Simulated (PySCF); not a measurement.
# NMR shielding calculation, with input and output: BSi$_{3}$PNH$_{11}$

BSi$_{3}$PNH$_{11}$, SMILES [SiH3]PBN([SiH3])[SiH3], computed with common gauge origin KT3/6-31G NMR shielding, non-relativistic, gas phase (PySCF 2.14.0).

Some settings of this run were made unusual or wrong on purpose. The geometry comes from this level: GFN2-xTB. Figures and captions count atoms from 1; the log counts them from 0 in places.

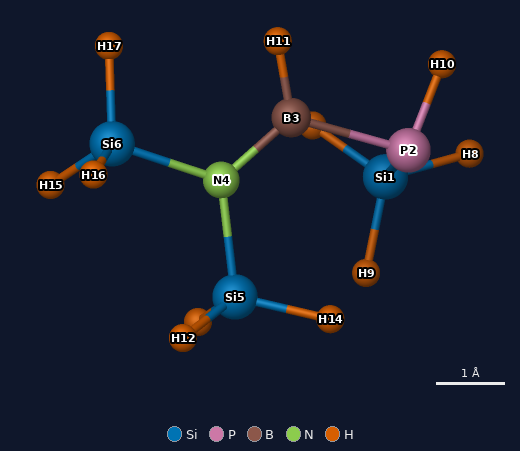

The structure as given in the input (ball-and-stick view, seen at a tilt; atoms are numbered from 1 in the order of the input).

## Outcome

- outcome: converged
- total energy: −1306.711951 hartree
- HOMO: −5.59 eV
- LUMO: −1.01 eV
- dipole moment: 1.89 D
- isotropic shielding, Si: 501.1 to 551.8 ppm
- isotropic shielding, P: 641.7 ppm
- isotropic shielding, B: 236.0 ppm
- isotropic shielding, N: 375.3 ppm
- isotropic shielding, H: −100.6 to 84.8 ppm
- hardware: 1 CPU thread, shared host
- wall time: 35 s
- peak memory: 0.46 GiB

Some settings of this run were drawn to be unusual or wrong; see gauge = [0, 0, 0]. It converged; results that depend on the unusual settings are not reference values.

## Input file
```
{"job": {"kind": "nmr", "xc": "KT3", "basis": "6-31G", "pop": true, "gauge": [0, 0, 0], "scf": {"conv": 1e-15, "max_cycle": 58}}, "charge": 0, "multiplicity": 1}
Si     2.495925     1.039426     0.530439
P      1.171321     1.423563    -1.207557
B      0.133243    -0.151782    -1.202638
N     -0.892624    -0.396958    -0.275270
Si    -1.405083     0.766802     0.938899
Si    -1.762410    -1.925648    -0.280679
H      2.791202    -0.371383     0.819559
H      3.763231     1.710926     0.236876
H      1.859530     1.634937     1.707182
H      2.087881     1.032289    -2.166616
H      0.347857    -0.945820    -2.042028
H     -2.866814     0.691869     0.984429
H     -0.823593     0.340944     2.216748
H     -0.958250     2.099124     0.547771
H     -1.718708    -2.442853     1.088994
H     -3.136774    -1.654021    -0.706579
H     -1.092932    -2.839386    -1.199439
```

The first line tells a small driver script what to run in PySCF; the rest is the geometry in Å.

Run as:
```bash
OMP_NUM_THREADS=1 python <driver script> task.json out
```

## The program's output
```
final grid: 129000 points
cycle   1  E = -1306.6411319118  dE =  3.243e-01  |g| = 5.075e-01  |ddm| = 3.811e+00
cycle   2  E = -1306.4220668205  dE =  2.191e-01  |g| = 1.042e+00  |ddm| = 1.774e+00
cycle   3  E = -1306.7063818778  dE = -2.843e-01  |g| = 1.282e-01  |ddm| = 1.319e+00
cycle   4  E = -1306.7111329800  dE = -4.751e-03  |g| = 4.453e-02  |ddm| = 2.529e-01
cycle   5  E = -1306.7119070478  dE = -7.741e-04  |g| = 9.536e-03  |ddm| = 9.982e-02
cycle   6  E = -1306.7119494492  dE = -4.240e-05  |g| = 1.829e-03  |ddm| = 2.504e-02
cycle   7  E = -1306.7119509138  dE = -1.465e-06  |g| = 2.420e-04  |ddm| = 4.221e-03
cycle   8  E = -1306.7119509434  dE = -2.964e-08  |g| = 4.448e-05  |ddm| = 7.511e-04
cycle   9  E = -1306.7119509442  dE = -8.422e-10  |g| = 1.069e-05  |ddm| = 1.382e-04
cycle  10  E = -1306.7119509443  dE = -6.139e-11  |g| = 3.674e-06  |ddm| = 3.188e-05
cycle  11  E = -1306.7119509443  dE =  5.002e-12  |g| = 1.600e-06  |ddm| = 1.054e-05
cycle  12  E = -1306.7119509443  dE =  3.638e-12  |g| = 3.191e-07  |ddm| = 3.259e-06
cycle  13  E = -1306.7119509443  dE = -2.501e-12  |g| = 1.421e-07  |ddm| = 7.529e-07
cycle  14  E = -1306.7119509443  dE = -1.137e-12  |g| = 1.107e-08  |ddm| = 3.085e-07
cycle  15  E = -1306.7119509443  dE =  5.457e-12  |g| = 8.499e-09  |ddm| = 1.242e-08
cycle  16  E = -1306.7119509443  dE =  3.183e-12  |g| = 3.238e-08  |ddm| = 5.517e-08
cycle  17  E = -1306.7119509443  dE = -5.912e-12  |g| = 6.519e-09  |ddm| = 7.625e-08
cycle  18  E = -1306.7119509443  dE =  5.002e-12  |g| = 4.163e-09  |ddm| = 9.600e-09
cycle  19  E = -1306.7119509443  dE = -4.547e-12  |g| = 2.963e-09  |ddm| = 4.900e-09
cycle  20  E = -1306.7119509443  dE = -5.457e-12  |g| = 2.010e-09  |ddm| = 2.400e-09
cycle  21  E = -1306.7119509443  dE =  5.002e-12  |g| = 7.672e-09  |ddm| = 8.843e-09
cycle  22  E = -1306.7119509443  dE =  5.002e-12  |g| = 7.214e-09  |ddm| = 9.628e-09
cycle  23  E = -1306.7119509443  dE =  2.728e-12  |g| = 5.116e-09  |ddm| = 4.911e-09
cycle  24  E = -1306.7119509443  dE = -8.640e-12  |g| = 3.723e-09  |ddm| = 3.640e-09
cycle  25  E = -1306.7119509443  dE = -2.274e-12  |g| = 5.884e-09  |ddm| = 1.237e-08
cycle  26  E = -1306.7119509443  dE = -1.137e-12  |g| = 4.593e-09  |ddm| = 3.341e-09
cycle  27  E = -1306.7119509443  dE =  1.592e-12  |g| = 3.883e-09  |ddm| = 1.757e-09
cycle  28  E = -1306.7119509443  dE =  3.183e-12  |g| = 2.484e-09  |ddm| = 1.824e-09
cycle  29  E = -1306.7119509443  dE =  0.000e+00  |g| = 1.758e-09  |ddm| = 1.091e-09
converged SCF energy = -1306.7119509443

GIAO shielding tensors (ppm)
atom      isotropic    diamagn.    paramagn.     s11        s22        s33       span
  0 Si     551.790     958.878    -407.088    520.729    555.213    579.429     58.700
  1 P      641.695    1080.579    -438.885    535.428    582.985    806.671    271.243
  2 B      235.994     437.753    -201.759    110.044    253.655    344.282    234.238
  3 N      375.336     617.315    -241.978    217.319    340.660    568.030    350.711
  4 Si     550.467    1000.314    -449.847    482.886    566.443    602.072    119.187
  5 Si     501.099     940.489    -439.390    468.741    490.581    543.976     75.235
  6 H       84.823     105.455     -20.632    -34.903     94.430    194.942    229.845
  7 H     -100.597    -114.997      14.400   -193.021   -176.107     67.338    260.359
  8 H       74.090      92.452     -18.363    -50.273     75.586    196.955    247.228
  9 H      -13.456     -14.354       0.898   -105.869    -70.372    135.873    241.742
 10 H       81.162      98.296     -17.134     -3.052     96.612    149.925    152.977
 11 H      -13.276     -10.952      -2.324    -92.361    -48.887    101.421    193.782
 12 H       79.413     103.002     -23.589     10.697     57.637    169.904    159.206
 13 H       83.806     107.160     -23.353    -21.463     86.429    186.452    207.915
 14 H       31.605      41.287      -9.683    -64.697     11.167    148.344    213.040
 15 H      -32.198     -37.329       5.131   -122.365    -80.045    105.817    228.182
 16 H       19.591      24.917      -5.326    -87.634      7.836    138.569    226.203
```

Hardware used: one thread of Arm Neoverse V1. The machine was shared with other jobs.
